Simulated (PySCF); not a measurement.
**C5H11NSi (SMILES [SiH3]CC1=CCNC1): density, localisation and related maps**

```yaml
atoms:
  - { symbol: Si, position_ang: [2.5119, -0.7598, 0.3737] }
  - { symbol: C, position_ang: [1.3248, 0.0387, -0.8939] }
  - { symbol: C, position_ang: [-0.0686, 0.0923, -0.3958] }
  - { symbol: C, position_ang: [-1.1189, -0.6371, -0.7491] }
  - { symbol: C, position_ang: [-2.3179, -0.2656, 0.0823] }
  - { symbol: N, position_ang: [-1.9390, 0.9786, 0.7613] }
  - { symbol: C, position_ang: [-0.4763, 1.0288, 0.7199] }
  - { symbol: H, position_ang: [2.0013, -2.0791, 0.7434] }
  - { symbol: H, position_ang: [2.6188, 0.0921, 1.5593] }
  - { symbol: H, position_ang: [3.8281, -0.8811, -0.2572] }
  - { symbol: H, position_ang: [1.3556, -0.5288, -1.8251] }
  - { symbol: H, position_ang: [1.6739, 1.0496, -1.1150] }
  - { symbol: H, position_ang: [-1.1575, -1.4086, -1.4963] }
  - { symbol: H, position_ang: [-3.2328, -0.1438, -0.5018] }
  - { symbol: H, position_ang: [-2.5039, -1.0369, 0.8429] }
  - { symbol: H, position_ang: [-2.3146, 1.7655, 0.2421] }
  - { symbol: H, position_ang: [-0.1097, 2.0483, 0.5829] }
  - { symbol: H, position_ang: [-0.0839, 0.6532, 1.6750] }
```

Geometry: GFN2-xTB.

All numbers below come from PBE0/pcSseg-1, SCF density, gas phase, non-relativistic (PySCF).

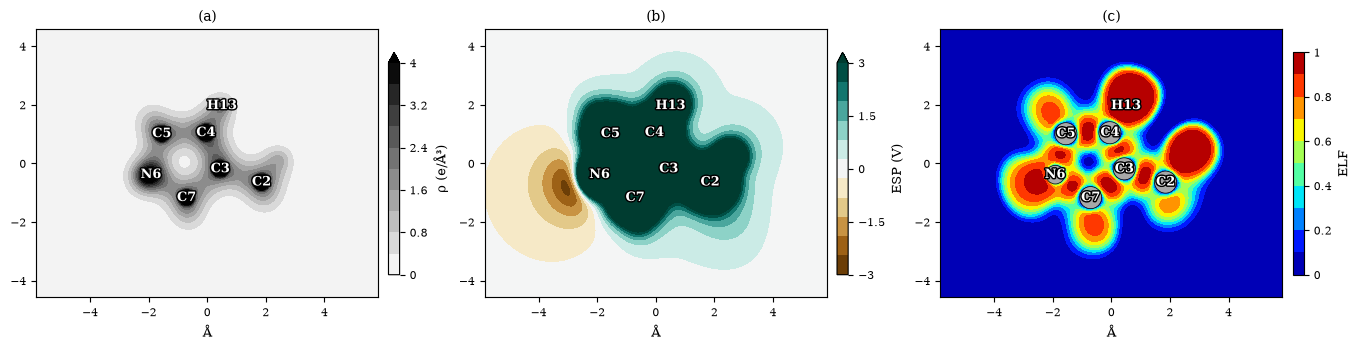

Figure 1. (a) electron density; (b) molecular electrostatic potential; (c) ELF on the plane of atoms C2, C3 and C4. Grey discs cover the atomic cores in the ELF map.

**Describe what can be read from this map.**

Atoms in the plane: C, N and H.
C–C (1.33 Å): ρ at the midpoint is about 2.3 e/Å³; the ELF peaks at about 0.90 between the atoms: a multiple bond.
C–N (1.46 Å): ρ is about 1.9 e/Å³ halfway; the ELF peaks at about 0.95 between the atoms, as expected for a covalent bond.
C–C (1.48 Å): ρ is about 1.7 e/Å³ halfway; the ELF peaks at about 0.95 between the atoms: localised, covalent bonding.
C–H (1.07 Å): the density is about 2 e/Å³ at the midpoint; the ELF climbs to about 1 towards the hydrogen, as it does in any bond to H: a covalent bond by its length.
The ELF also peaks beside N6, away from the bonds: lone-pair regions.
In this plane, outside the dense part of the molecule, the potential is most negative (−2.6 V) near N6.

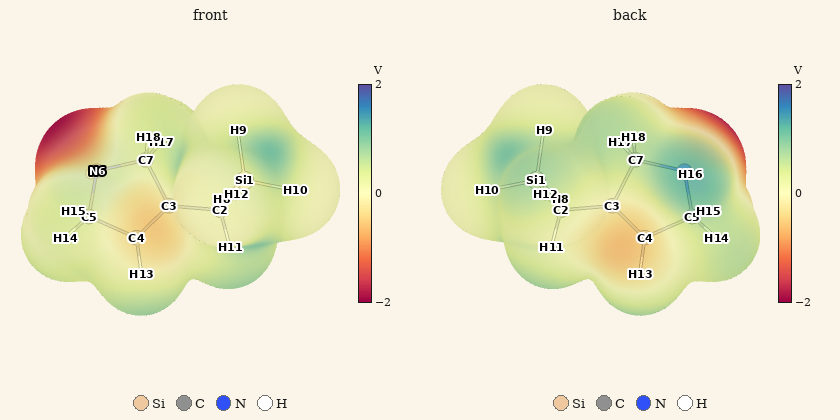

Figure 2. The molecular electrostatic potential painted on the density surface at 0.002 e/bohr³, seen from the front and from behind; the colour scale runs from red (negative) to blue (positive).

**Describe the electrostatic potential map.**

The most negative region (about −1.9 V, or −44 kcal/mol for a unit charge) lies over N6, the most positive (about +1.2 V, or +28 kcal/mol for a unit charge) over H16. N6 is a likely acceptor of a hydrogen bond.

Cost: the PBE0/pcSseg-1 NMR shielding run behind this (18 atoms in its input) took 31 s of wall time on one thread of Arm Neoverse V1, with a peak memory of 0.82 GiB. The host was shared with other jobs, which can slow a run.
